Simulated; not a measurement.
# AlClFH$_{3}$: what the fields show

```xyz
6

Al    0.0087   -0.0650    0.0769
Cl    0.0056    0.2588    2.2602
H     1.4072    0.1493   -0.6113
H    -1.4023    0.0711   -0.6050
F     0.0582   -1.9996    0.6820
H     0.0679   -1.7109    1.6079
```

All numbers below come from an electronic-structure code, RKS B3LYP-D4/def2-SVP.

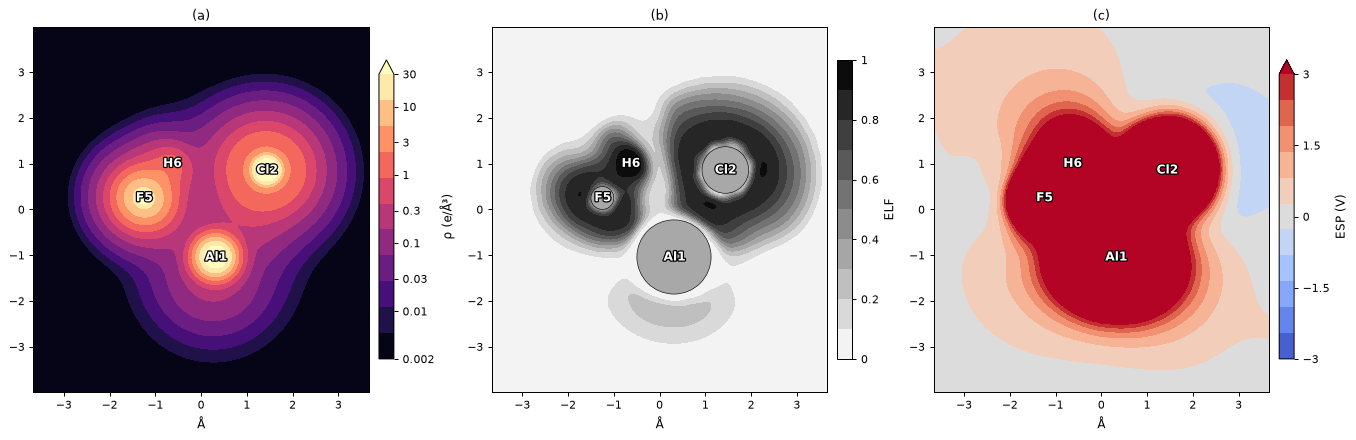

Figure 1. (a) electron density; (b) electron localisation function; (c) electrostatic potential on the plane of atoms Al1, F5 and H6. Grey discs cover the atomic cores in the ELF map.

**What does the map show?**

The section cuts through Al, Cl, F and H sites.
Al–F (2.03 Å): the density is about 0.32 e/Å³ at the midpoint; the ELF peaks at about 0.90 in the valence shell of F, 0.5 Å from its nucleus, and is about 0.30 at the midpoint.
Al–Cl (2.21 Å): ρ is about 0.58 e/Å³ halfway; the ELF peaks at about 0.90 in the valence shell of Cl, 0.9 Å from its nucleus, and is about 0.80 at the midpoint.
F–H (0.97 Å): ρ at the midpoint is about 4.3 e/Å³; the ELF climbs to about 0.95 towards the hydrogen, as it does in any bond to H; an ordinary covalent bond to hydrogen.
The ELF also peaks beside F5 and Cl2, away from the bonds: lone-pair regions.
In this plane, outside the dense part of the molecule, the potential is most negative (−0.5 V) near Cl2.

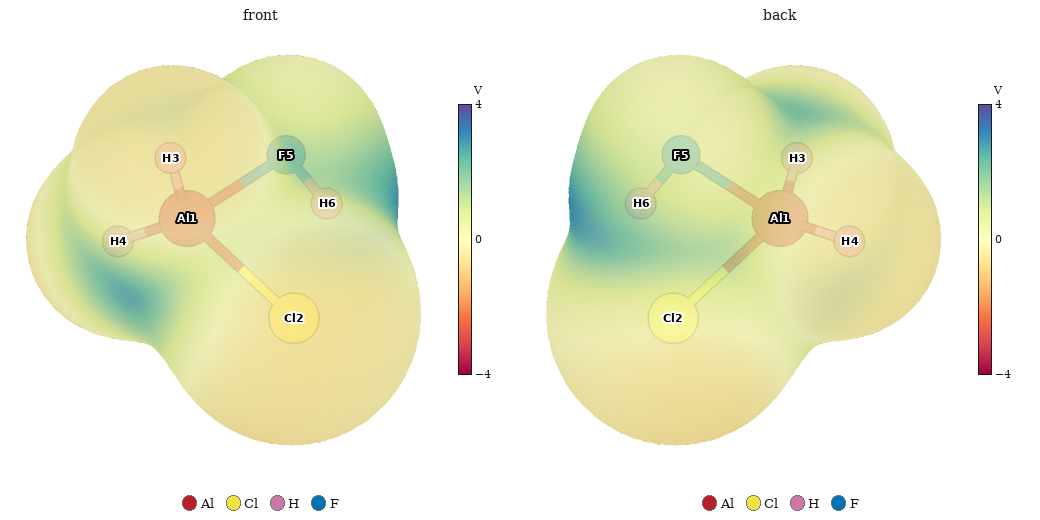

Figure 2. The electrostatic potential painted on the density surface at 0.002 e/bohr³, seen from the front and from behind; red is negative and blue positive.

**Which sites attract a positive test charge, and which a negative one?**

A positive charge is drawn to the negative regions and a negative charge to the positive ones. The most negative region (about −0.6 V) lies over Cl2, the most positive (about +3.0 V) over H6.

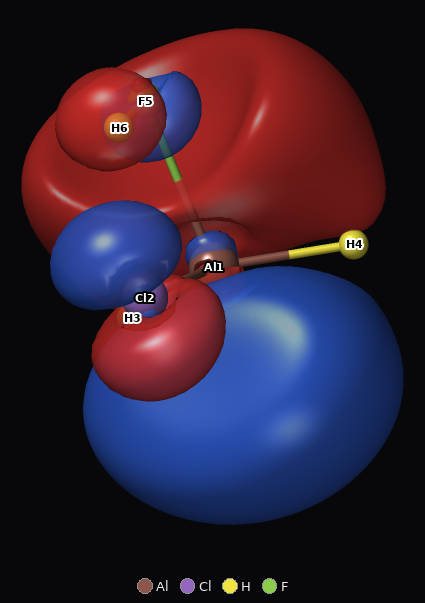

Figure 3. The LUMO at ±0.08 Å⁻³ᐟ² (blue and red are the two phases), seen at an oblique angle.

**What is the character of this orbital?**

By Hirshfeld shares it lies mainly on Al1 (about 70 %), Cl2 (about 10 %), F5 (about 10 %), H3 (about 5 %) and H4 (about 5 %). Its energy is −0.45 eV.

Run time: the B3LYP-D4/def2-SVP relaxation behind this (6 atoms in its input) took 18 s of wall time on one thread of Arm Neoverse V1, with a peak memory of 0.13 GiB. Command: `dft run input.yaml --threads 1 --pin off --max-ram 2048MiB --backend cpu --events-out ev --progress --plain --runs-dir out`. The host was shared with other jobs. The program was a development build.
